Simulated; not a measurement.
# The MXene Sc2C1 with Br ends: bands and core levels

What would XPS and angle-resolved spectra of the MXene Sc2C1 with Br ends look like?

Calculated with an electronic-structure code; DFT, PBEsol, plane-wave PAW, default files, scalar-relativistic.

## Step 1: Set-up

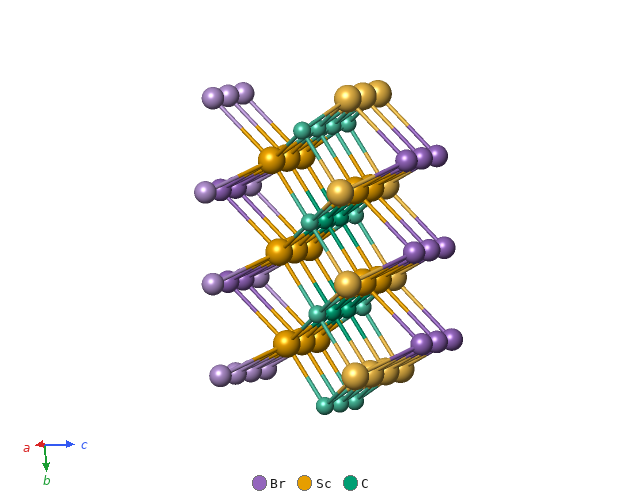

The cell as given, from the side, with the c axis across the page (bromine purple, scandium orange, carbon teal). Some periodic images of atoms are drawn too.

The cell holds 20 atoms: 8 Br, 8 Sc and 4 C. Cell: a = 6.700 Å, b = 6.700 Å, c = 21.100 Å, α = 90.0°, β = 90.0°, γ = 120.0°. It derives from Sc2C1. How the cell was made: MXene sheet; termination: Br; lattice typed at the start. Regions: L1, 4 atoms (4 Br); L2, 4 atoms (4 Sc); L3, 4 atoms (4 C); in, 4 atoms (4 Sc); rest, 4 atoms (4 Br). Vacuum lies along c.

## Step 2: Relaxation

Levels and vacuum steps follow bond lengths, so the atoms are relaxed first.

Contents of input.yaml:

```yaml
crystal:
  lattice:
    - [6.7, 0.0, 0.0]
    - [-3.35, 5.8023702054, 0.0]
    - [0.0, 0.0, 21.1]
  atoms:
    - { symbol: Br, position: [0.0, 0.0, 0.644549763] }
    - { symbol: Br, position: [0.0, 0.5, 0.644549763] }
    - { symbol: Br, position: [0.5, 0.0, 0.644549763] }
    - { symbol: Br, position: [0.5, 0.5, 0.644549763] }
    - { symbol: Sc, position: [0.333333333, 0.666666667, 0.556872038] }
    - { symbol: Sc, position: [0.333333333, 0.166666667, 0.556872038] }
    - { symbol: Sc, position: [0.833333333, 0.666666667, 0.556872038] }
    - { symbol: Sc, position: [0.833333333, 0.166666667, 0.556872038] }
    - { symbol: C, position: [0.166666667, 0.333333333, 0.5] }
    - { symbol: C, position: [0.166666667, 0.833333333, 0.5] }
    - { symbol: C, position: [0.666666667, 0.333333333, 0.5] }
    - { symbol: C, position: [0.666666667, 0.833333333, 0.5] }
    - { symbol: Sc, position: [0.0, 0.0, 0.443127962] }
    - { symbol: Sc, position: [0.0, 0.5, 0.443127962] }
    - { symbol: Sc, position: [0.5, 0.0, 0.443127962] }
    - { symbol: Sc, position: [0.5, 0.5, 0.443127962] }
    - { symbol: Br, position: [0.333333333, 0.666666667, 0.355450237] }
    - { symbol: Br, position: [0.333333333, 0.166666667, 0.355450237] }
    - { symbol: Br, position: [0.833333333, 0.666666667, 0.355450237] }
    - { symbol: Br, position: [0.833333333, 0.166666667, 0.355450237] }
kpoints:
  mp_grid: { grid: [6, 6, 1] }
scf:
  occupations: { method: fermi_dirac, width: 0.05 }
  n_extra_bands: 16
hamiltonian:
  xc: pbesol
  pseudopotentials: { kind: paw }
output:
  forces: true
  write_potential: true
  volumetric_format: []
relax:
  f_tol: 0.03
  max_steps: 45
  cell: { fix: [c, alpha, beta] }
```

Command:

```
dft run input.yaml --threads 4 --pin off --max-ram 14336MiB --backend cpu --events-out ev --progress --plain --runs-dir out
```

Numbers of over 12 decimals in the logs are rounded to 6 here.

Output:

```text
scf.n_extra_bands = 16 over 80 filled bands (N_el = 160.0): the run solves 96 bands
Engine: dft, aarch64-unknown-linux-gnu
Pseudopotentials: kind: paw
Pseudopotential: Br, paw, valence charge 7, recommended cutoff 420 eV (normal), Br.paw
Pseudopotential: Sc, paw, valence charge 11, recommended cutoff 420 eV (normal), Sc.paw
Pseudopotential: C, paw, valence charge 4, recommended cutoff 420 eV (normal), C.paw
Functional definition: PBEsol
  exchange = pbesol_x
  correlation = pbesol_c
Crystal: 20 atoms, lattice volume = 820.281 Å³
Basis set: ecut = 420 eV, 16031 PW (Γ), exchange–correlation on 90×90×288 points (8 copies of the dense FFT grid, shifted against one another)
Bands: 96, of which v1, the nominal top of the filled ones, is band 80 counted from 1 (79 counted from 0)
Symmetry: 48 space group operations
Space group: P-3m1 (ITA 164), of the structure as read, at distance tolerance 9.4e-5 Å
k-points: 7 of 36
Non-local potential: Br, projectors of the file, l = 0: 2, l = 1: 2, l = 2: 2
Non-local potential: Sc, projectors of the file, l = 0: 3, l = 1: 2, l = 2: 3, l = 3: 1
Non-local potential: C, projectors of the file, l = 0: 2, l = 1: 2, l = 2: 1
PAW form: soft (Blöchl's): semilocal exchange-correlation on the pseudo side does not see the compensation charge
PAW frozen core: Br, regenerated for the run's functional, and the local potential with it (the file was generated under x = pbe(κ = 0.804, μ = 0.219515), c = pbe(β = 0.066725))
PAW frozen core: Sc, regenerated for the run's functional, and the local potential with it (the file was generated under x = pbe(κ = 0.804, μ = 0.219515), c = pbe(β = 0.066725))
PAW frozen core: C, regenerated for the run's functional, and the local potential with it (the file was generated under x = pbe(κ = 0.804, μ = 0.219515), c = pbe(β = 0.066725))
PAW one-centre angular grid: Br, 110 points (default); XC on 64 Gauss nodes
PAW one-centre angular grid: Sc, 590 points (default); XC on 64 Gauss nodes
PAW one-centre angular grid: C, 110 points (default); XC on 64 Gauss nodes
Initial density: superposition of atomic densities (neutral atoms: chi_scale 0, normalization atom), corrected by the library's trained network
Initial wavefunctions: pseudopotential atomic-orbital guess
Functional: x = pbesol(κ = 0.804, μ = 0.123457), c = pbesol(β = 0.046)
SCF iter   1: F=—  HF=-39795.702976 eV  |F-HF|=—  |Δ(HF+E_count)|=         —  Δρ=3.02e-3  dr2=1.70e-1  ethr=1.77e-3  ⟨swp⟩=8.1  Hψ=3155  notcnv=0  defer=6
preconditioner: auto → LDOS  [insulator: Δε(μ)=0.246 eV  Ē_g=8.082 eV  σ=0.050 eV  W_gap=0.84  n_scr=120 (ndim 8)  ℏωp=12.7 eV  f_vac=0.549  D(μ)=0.50/eV (n_scr^D=2)  ε∞_Penn≈3.5  β→1.0]
SCF iter   2: F=—  HF=-39795.819904 eV  |F-HF|=—  |Δ(HF+E_count)|=   1.17e-1  Δρ=4.77e-3  dr2=7.62e-1  ethr=1.06e-4  ⟨swp⟩=4.0  Hψ=1461  notcnv=0  defer=53
preconditioner: auto → Resta (q_TF=auto, 2.078 Å⁻¹)  ε∞=3.4  [insulator: Δε(μ)=0.479 eV  Ē_g=8.274 eV  σ=0.050 eV  W_gap=0.98  n_scr=120 (ndim 8)  ℏωp=12.7 eV  f_vac=0.550  D(μ)=0.06/eV (n_scr^D=0)  ε∞_Penn≈3.4  vacuum switching on, ρ_ref=5.0e-3 e/Å³  β→0.5]
SCF iter   3: F=—  HF=-39795.667712 eV  |F-HF|=—  |Δ(HF+E_count)|=   1.52e-1  Δρ=6.73e-4  dr2=3.03e-3  ethr=1.06e-4  ⟨swp⟩=3.0  Hψ=1015  notcnv=0  defer=53
SCF iter   4: F=—  HF=-39795.667881 eV  |F-HF|=—  |Δ(HF+E_count)|=   1.69e-4  Δρ=1.94e-4  dr2=4.38e-4  ethr=1.89e-6  ⟨swp⟩=3.4  Hψ=1233  notcnv=0  defer=53
SCF iter   5: F=—  HF=-39795.668012 eV  |F-HF|=—  |Δ(HF+E_count)|=   1.31e-4  Δρ=5.64e-5  dr2=3.52e-5  ethr=2.74e-7  ⟨swp⟩=2.0  Hψ=868  notcnv=0  defer=53
SCF iter   6: F=—  HF=-39795.667942 eV  |F-HF|=—  |Δ(HF+E_count)|=   7.00e-5  Δρ=4.02e-5  dr2=2.08e-5  ethr=2.20e-8  ⟨swp⟩=2.7  Hψ=1303  notcnv=0  defer=53
SCF iter   7: F=—  HF=-39795.667939 eV  |F-HF|=—  |Δ(HF+E_count)|=   3.24e-6  Δρ=8.49e-6  dr2=7.40e-7  ethr=1.30e-8  ⟨swp⟩=2.0  Hψ=905  notcnv=0  defer=53
SCF iter   8: F=—  HF=-39795.667940 eV  |F-HF|=—  |Δ(HF+E_count)|=   8.79e-7  Δρ=3.42e-6  dr2=1.51e-7  ethr=6.25e-11  ⟨swp⟩=12.0  Hψ=5793  notcnv=0
SCF iter   9: F=-39795.667940 eV  HF=-39795.667940 eV  |F-HF|=3.44e-9  |Δ(HF+E_count)|=   3.70e-9  Δρ=1.01e-6  dr2=1.21e-8  ethr=6.25e-11  ⟨swp⟩=10.7  Hψ=4996  notcnv=0
SCF 1 converged in 9 iterations: F = -39795.667940 eV  dr2 = 1.21e-8
  greatest PAW one-centre occupation: 0.998 electrons in one spin orbital (limit 2), on the Sc atom at site 15 (counted from 0), in its partial waves of l = 0
relax step   1: F+E_penalty+E_count = -39795.66793976 eV  Δ(F+E_penalty+E_count) = +0.000e0 eV  max|allowed force component| = 4.168e-1 eV/Å  Δτ_max = 0.0000 Å  P = +3.024 GPa  Ω = 820.281 Å³  fix = [c, alpha, beta]  reactions: c +1.104 GPa  (9 SCF iters, dr2 threshold 1.00e-7 eV, accepted)
Crystal: 20 atoms, lattice volume = 902.133 Å³
Basis set: ecut = 420 eV, 17681 PW (Γ), exchange–correlation on 90×90×288 points (8 copies of the dense FFT grid, shifted against one another)
Initial density: handed on by an earlier stage of this run
Initial wavefunctions: those handed on with the density
iter 1 solved again at ethr=9.27e-4 eV; its pass at ethr=3.10e-3 eV (dr2=1.48e0 eV) is discarded
SCF iter   1: F=—  HF=-39796.555220 eV  |F-HF|=—  |Δ(HF+E_count)|=         —  Δρ=7.39e-3  dr2=1.52e0  ethr=9.27e-4  ⟨swp⟩=3.9  Hψ=3775  notcnv=0
preconditioner: auto → Resta (q_TF=auto, 2.045 Å⁻¹)  ε∞=3.3  [insulator: Δε(μ)=0.641 eV  Ē_g=7.998 eV  σ=0.050 eV  W_gap=1.00  n_scr=120 (ndim 8)  ℏωp=12.1 eV  f_vac=0.559  D(μ)=0.01/eV (n_scr^D=0)  ε∞_Penn≈3.3  vacuum switching on, ρ_ref=4.6e-3 e/Å³]
SCF iter   2: F=—  HF=-39796.314526 eV  |F-HF|=—  |Δ(HF+E_count)|=   2.41e-1  Δρ=3.99e-3  dr2=1.87e-1  ethr=9.27e-4  ⟨swp⟩=2.7  Hψ=1087  notcnv=0
SCF iter   3: F=—  HF=-39796.280020 eV  |F-HF|=—  |Δ(HF+E_count)|=   3.45e-2  Δρ=1.09e-3  dr2=1.77e-2  ethr=1.17e-4  ⟨swp⟩=2.1  Hψ=1128  notcnv=0  defer=44
SCF iter   4: F=—  HF=-39796.277494 eV  |F-HF|=—  |Δ(HF+E_count)|=   2.53e-3  Δρ=4.72e-4  dr2=3.85e-3  ethr=1.10e-5  ⟨swp⟩=2.0  Hψ=929  notcnv=0  defer=44
SCF iter   5: F=—  HF=-39796.277177 eV  |F-HF|=—  |Δ(HF+E_count)|=   3.17e-4  Δρ=1.15e-4  dr2=1.87e-4  ethr=2.40e-6  ⟨swp⟩=2.0  Hψ=920  notcnv=0  defer=44
SCF iter   6: F=—  HF=-39796.277027 eV  |F-HF|=—  |Δ(HF+E_count)|=   1.50e-4  Δρ=2.76e-5  dr2=1.43e-5  ethr=1.17e-7  ⟨swp⟩=2.0  Hψ=964  notcnv=0  defer=44
SCF iter   7: F=-39796.277034 eV  HF=-39796.277034 eV  |F-HF|=4.38e-7  |Δ(HF+E_count)|=   7.33e-6  Δρ=7.86e-6  dr2=8.96e-7  ethr=1.25e-9  ⟨swp⟩=12.4  Hψ=6613  notcnv=0
SCF 2 converged in 7 iterations: F = -39796.277034 eV  dr2 = 8.96e-7
[...]
relax step   4: F+E_penalty+E_count = -39796.37157724 eV  Δ(F+E_penalty+E_count) = -6.288e-3 eV  max|allowed force component| = 1.611e-2 eV/Å  Δτ_max = 0.0102 Å  P = -0.018 GPa  Ω = 881.726 Å³  energy of the carried Pulay correction = -1.132e-2 eV  fix = [c, alpha, beta]  reactions: c -0.014 GPa  (5 SCF iters, dr2 threshold 1.04e-6 eV, accepted)
Basis set: ecut = 420 eV, 17297 PW (Γ), exchange–correlation on 96×96×288 points (8 copies of the dense FFT grid, shifted against one another)
Initial wavefunctions: pseudopotential atomic-orbital guess (no wavefunctions were taken with the density)
iter 1 solved again at ethr=1.97e-6 eV; its pass at ethr=3.10e-3 eV (dr2=3.15e-3 eV) is discarded
SCF iter   1: F=—  HF=-39796.386273 eV  |F-HF|=—  |Δ(HF+E_count)|=         —  Δρ=1.20e-4  dr2=2.85e-5  ethr=1.97e-6  ⟨swp⟩=4.0  Hψ=4835  notcnv=0
preconditioner: auto → Resta (q_TF=auto, 2.053 Å⁻¹)  ε∞=3.4  [insulator: Δε(μ)=0.612 eV  Ē_g=7.970 eV  σ=0.050 eV  W_gap=1.00  n_scr=120 (ndim 8)  ℏωp=12.3 eV  f_vac=0.553  D(μ)=0.02/eV (n_scr^D=0)  ε∞_Penn≈3.4  vacuum switching on, ρ_ref=4.6e-3 e/Å³]
SCF iter   2: F=—  HF=-39796.386311 eV  |F-HF|=—  |Δ(HF+E_count)|=   3.76e-5  Δρ=6.07e-5  dr2=9.39e-6  ethr=1.78e-8  ⟨swp⟩=3.0  Hψ=1359  notcnv=0
SCF iter   3: F=—  HF=-39796.386642 eV  |F-HF|=—  |Δ(HF+E_count)|=   3.31e-4  Δρ=3.26e-5  dr2=1.82e-6  ethr=5.87e-9  ⟨swp⟩=2.0  Hψ=952  notcnv=0
SCF iter   4: F=—  HF=-39796.386652 eV  |F-HF|=—  |Δ(HF+E_count)|=   1.01e-5  Δρ=1.91e-6  dr2=6.74e-8  ethr=1.13e-9  ⟨swp⟩=2.0  Hψ=952  notcnv=0
SCF iter   5: F=—  HF=-39796.386652 eV  |F-HF|=—  |Δ(HF+E_count)|=   2.37e-8  Δρ=9.84e-7  dr2=1.11e-8  ethr=4.21e-11  ⟨swp⟩=2.3  Hψ=1016  notcnv=0
SCF iter   6: F=—  HF=-39796.386652 eV  |F-HF|=—  |Δ(HF+E_count)|=   2.76e-8  Δρ=3.09e-7  dr2=1.49e-9  ethr=6.93e-12  ⟨swp⟩=2.9  Hψ=1424  notcnv=0
SCF iter   7: F=—  HF=-39796.386652 eV  |F-HF|=—  |Δ(HF+E_count)|=  2.84e-10  Δρ=1.02e-7  dr2=2.77e-10  ethr=1.00e-12  ⟨swp⟩=3.0  Hψ=1289  notcnv=0
SCF iter   8: F=-39796.386652 eV  HF=-39796.386652 eV  |F-HF|=1.53e-10  |Δ(HF+E_count)|=  1.02e-10  Δρ=3.19e-8  dr2=1.28e-11  ethr=1.00e-12  ⟨swp⟩=10.0  Hψ=3719  notcnv=0
SCF 5 converged in 8 iterations: F = -39796.386652 eV  dr2 = 1.28e-11
relax step   5: F+E_penalty+E_count = -39796.38665234 eV  Δ(F+E_penalty+E_count) = -1.508e-2 eV  max|allowed force component| = 1.594e-2 eV/Å  Δτ_max = 0.0000 Å  P = -0.001 GPa  Ω = 881.726 Å³  fix = [c, alpha, beta]  reactions: c -0.006 GPa  stress off target by 2.08e-3 GPa on what of the cell is left free  SCF on the basis re-selected at this cell (its energy is not comparable with the rows above)  (8 SCF iters)
basis re-selected at this cell: Δ(F+E_penalty+E_count) = -1.508e-2 eV, ΔP = +0.017 GPa vs the last step (what re-selecting the basis moved, of the pressure what is left beyond the Pulay correction that the steps carried, after the strain that the cell walked since its last selection, with what the two solves' SCF thresholds leave and, on support functions, any second-order correction that the steps lacked; it is no measure of the basis error at this ecutwfc). The dense FFT grid was sized anew with the basis: this SCF ran on 48×48×144 points, the steps before it on 45×45×144, so part of this shift can come from that change (see relax.cell in the input reference). [rest of the remark cut]
SCF converged after 8 iterations
Free energy (F): -39796.386652 eV
Harris-Foulkes:  -39796.386652 eV  (|F-HF|=1.53e-10)
Internal energy: -39796.386330 eV  (E = F + TS)
E sigma→0 (E₀):  -39796.386491 eV
Entropy (-TS):   -0.000323 eV (-0.016 meV/atom)
Fermi energy:    0.621400 eV
--- Per-component energies (eV) ---
  E_band       = -2499.444651
  E_kinetic    = 3520.373642
  E_local      = -93655.560893  (includes V_loc(G=0)·N_el)
  E_nonlocal   = 1327.236019
  E_hartree    = 44730.291976
  E_xc         = -3124.491907
  E_vxc        = -2115.887184  (∫ρ·V_xc dr)
  E_paw        = -25452.673564  (= ΣΔE_a)
  E_vpaw       = -1036.191027  (= ΣTr[D̂ρ^β])
  E_aug_tail   = 0.000086  (compensation charges beyond the density's cutoff)
  E_ewald      = 32856.583546
  E_core_change = 1.854765  (= ΣΔE_core)
  E_smearing   = -0.000323  (= −TS)
  E_closure    = -0.000000  (closes the sum)
  Σ components = -39796.386652   (vs F -39796.386652, Δ=0.00e0)
--- Forces (eV/Å), atoms counted from 1 ---
  atom   1  Br     0.00000000     0.00000000     0.00502901
  atom   2  Br     0.00000000     0.00000000     0.00502901
  atom   3  Br    -0.00000000     0.00000000     0.00502901
  atom   4  Br    -0.00000000     0.00000000     0.00502901
  atom   5  Sc    -0.00000000    -0.00000000    -0.01593904
  atom   6  Sc    -0.00000000    -0.00000000    -0.01593904
  atom   7  Sc     0.00000000    -0.00000000    -0.01593904
  atom   8  Sc     0.00000000    -0.00000000    -0.01593904
  atom   9  C      0.00000000     0.00000000     0.00000000
  atom  10  C      0.00000000     0.00000000    -0.00000000
  atom  11  C     -0.00000000     0.00000000     0.00000000
  atom  12  C     -0.00000000     0.00000000    -0.00000000
  atom  13  Sc    -0.00000000     0.00000000     0.01593904
  atom  14  Sc    -0.00000000     0.00000000     0.01593904
  atom  15  Sc     0.00000000     0.00000000     0.01593904
  atom  16  Sc     0.00000000     0.00000000     0.01593904
  atom  17  Br     0.00000000    -0.00000000    -0.00502901
  atom  18  Br     0.00000000    -0.00000000    -0.00502901
  atom  19  Br     0.00000000    -0.00000000    -0.00502901
  atom  20  Br    -0.00000000    -0.00000000    -0.00502901
  max |Σ_I F_I| component: 8.10e-18 eV/Å
--- Stress (GPa, compression-positive) ---
        0.002085       0.000000       0.000000
       -0.000000       0.002085       0.000000
       -0.000000       0.000000      -0.005804
  P = ⅓ Tr σ = -0.0005 GPa (-0.005 kbar)
--- Band table (eV; the first three rows and the last of 7) ---
  k-point 0: bands = [... 76 lower, -0.1307, -0.1307, 0.3257, 0.3257, 0.9369, 0.9369, 0.9369, 2.5658, ... 12 higher]
  k-point 1: bands = [... 76 lower, -0.3890, -0.1365, -0.0162, 0.2227, 1.0200, 1.2779, 1.2779, 2.4529, ... 12 higher]
  k-point 2: bands = [... 76 lower, -0.4371, -0.4371, -0.1417, 0.0265, 1.2602, 1.9031, 1.9031, 2.0839, ... 12 higher]
  k-point 6: bands = [... 76 lower, -0.4097, -0.4097, -0.4097, -0.3107, 2.1019, 2.1019, 2.1019, 2.6358, ... 12 higher]
--- Relaxed structure (4 steps of the walk, 4 accepted, 1 SCFs on fresh bases) ---
  F+E_penalty+E_count = -39796.38665234 eV   max|allowed force component| = 1.594e-2 eV/Å   (the final SCF, on the basis selected at the relaxed cell)
  cell:  # Å, volume = 881.7264 Å³
    - [6.946410, 0.0, 0]
    - [-3.473205, 6.015767, 0]
    - [0, 0, 21.1]
  atoms:
    - { symbol: Br, position: [2.8680761466036625e-17, 8.326672679518798e-18, 0.643248] }
    - { symbol: Br, position: [5.551115123125783e-17, 0.5, 0.643248] }
    - { symbol: Br, position: [0.500000, 8.326672679518801e-18, 0.643248] }
    - { symbol: Br, position: [0.5, 0.5, 0.643248] }
    - { symbol: Sc, position: [0.333333, 0.666667, 0.557136] }
    - { symbol: Sc, position: [0.333333, 0.166667, 0.557136] }
    - { symbol: Sc, position: [0.833333, 0.666667, 0.557136] }
    - { symbol: Sc, position: [0.833333, 0.166667, 0.557136] }
    - { symbol: C, position: [0.166667, 0.333333, 0.5] }
    - { symbol: C, position: [0.166667, 0.833333, 0.5] }
    - { symbol: C, position: [0.666667, 0.333333, 0.5] }
    - { symbol: C, position: [0.666667, 0.833333, 0.5] }
    - { symbol: Sc, position: [2.868076146603662e-17, 8.32667267951879e-18, 0.442864] }
    - { symbol: Sc, position: [5.551115123125783e-17, 0.5, 0.442864] }
    - { symbol: Sc, position: [0.500000, 8.32667267951879e-18, 0.442864] }
    - { symbol: Sc, position: [0.5, 0.5, 0.442864] }
    - { symbol: Br, position: [0.333333, 0.666667, 0.356752] }
    - { symbol: Br, position: [0.333333, 0.166667, 0.356752] }
    - { symbol: Br, position: [0.833333, 0.666667, 0.356752] }
    - { symbol: Br, position: [0.833333, 0.166667, 0.356752] }
```

Run time: 50 s. Hardware: 4 threads of Arm Neoverse V1, shared host; peak memory 2.5 GiB; 3.3 min of CPU time.

Relaxation path:

| step | energy less that of the first step (eV) | largest force component (eV/Å) | pressure (GPa) | volume (Å³) |
| --- | --- | --- | --- | --- |
| 1 | 0.0000 | 0.4168 | 3.02 | 820.28 |
| 2 | -0.6091 | 0.3309 | -0.41 | 902.13 |
| 3 | -0.6973 | 0.1289 | -0.22 | 883.08 |
| 4 | -0.7036 | 0.0161 | -0.02 | 881.73 |
| 5* | -0.7187 | 0.0159 | 0.00 | 881.73 |

Relaxation steps marked * repeat the geometry before them on a plane-wave basis chosen anew for their cell, so energy and pressure can jump there.

The run keeps the 48 symmetry operations that it works with, so distortions that break them were not tested.

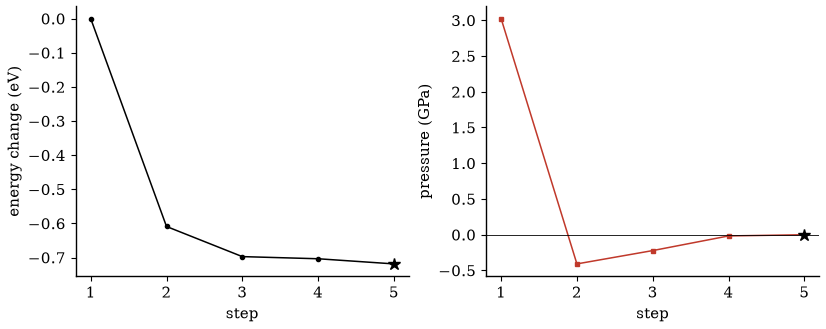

Energy and pressure along the relaxation. Stars mark steps on a basis chosen anew.

| cell as run | before | after | change |
| --- | --- | --- | --- |
| a (Å) | 6.700 | 6.946 | +3.7 % |
| b (Å) | 6.700 | 6.946 | +3.7 % |

The atoms that moved most (Å, along periodic axes as changes of fractional coordinates times the final cell, across vacuum about the mean position):

| atom | dx | dy | dz | length |
| --- | --- | --- | --- | --- |
| Br1 | 0.000 | 0.000 | -0.027 | 0.027 |
| Br2 | 0.000 | 0.000 | -0.027 | 0.027 |
| Br3 | 0.000 | 0.000 | -0.027 | 0.027 |
| Br4 | 0.000 | 0.000 | -0.027 | 0.027 |
| Br20 | 0.000 | 0.000 | 0.027 | 0.027 |
| Br19 | 0.000 | 0.000 | 0.027 | 0.027 |
| Br18 | 0.000 | 0.000 | 0.027 | 0.027 |
| Br17 | 0.000 | 0.000 | 0.027 | 0.027 |

This step gave:

| Property | Result |
| --- | --- |
| free energy | -39796.3867 eV |
| energy at zero smearing | -39796.3865 eV |
| Fermi energy | 0.6214 eV |
| symmetry operations | 48 |
| pressure | -5.45e-4 GPa |
| gap on the k-mesh | 0.6112 eV |
| ionisation potential, upper face | 5.514 eV |
| upper vacuum level less the lowest empty level (Kohn–Sham affinity) | 4.903 eV |
| ionisation potential, lower face | 5.514 eV |

The relaxation ends with a largest force component of 0.016 eV/Å.

(Part 1 of 3 ends here.)

[Logs are printed without paths, hosts, clocks, repeated set-up lines and the standing remarks that a program may print on its own settings, such as how far it seeks lower states.]

[Hosts, paths, dates, database ids (printed as entryN), source tags and the programs' standing remarks are cut or masked in the printed files.]

[Maps of the electrostatic potential energy from the program leave out the sawtooth potential of an applied field or a dipole correction, so their vacuum need not be flat; work functions include it.]
